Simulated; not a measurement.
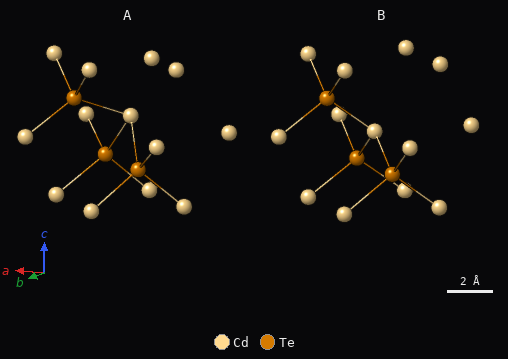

Two geometries of a defect cell of composition Cd₃₂Te₃₁, drawn at one scale. One is the start of a relaxation, the other its converged end. A ball-and-stick model of the atoms within 5.0 Å of the atom that moves most (axes of the cell of the calculation (origin shifted)), seen from a free direction.

Level of theory: DFT, PBEsol, PAW, plane waves. Set-up: plane-wave cutoff 420 eV; k-point mesh 1 × 1 × 1; mesh shifted by (0.25, 0.25, 0.25); collinear spin; atoms relaxed in a fixed cell; force threshold 0.03 eV/Å; at most 80 steps.

Which geometry has the lower energy?

Structure A is the relaxed one. Over 10 geometry steps the energy falls by 1.028 eV per cell of the calculation. The largest force component goes from 0.43 to 0.014 eV/Å. The largest moves, 0.83 Å, are those of Cd atoms. By element the largest moves are Cd 0.83 Å, Te 0.33 Å. The cell stays as it was. Near-neighbour distances that change, for instance: Cd–Te 2.792 → 2.988 Å, Cd–Te 2.843 → 2.989 Å, Cd–Te 2.804 → 2.870 Å, Cd–Te 2.769 → 2.814 Å. Among the angles between lasting bonds that change: Te–Cd–Te 111.6° → 89.9°, Cd–Te–Cd 107.3° → 124.8°, Cd–Te–Cd 108.9° → 125.2°. The program noted that the starting moments weren't kept. The run took 42 s on 1 × NVIDIA H100 80GB HBM3 with 11 threads of AMD EPYC 7R13 Processor, peak memory 1.9 GiB.
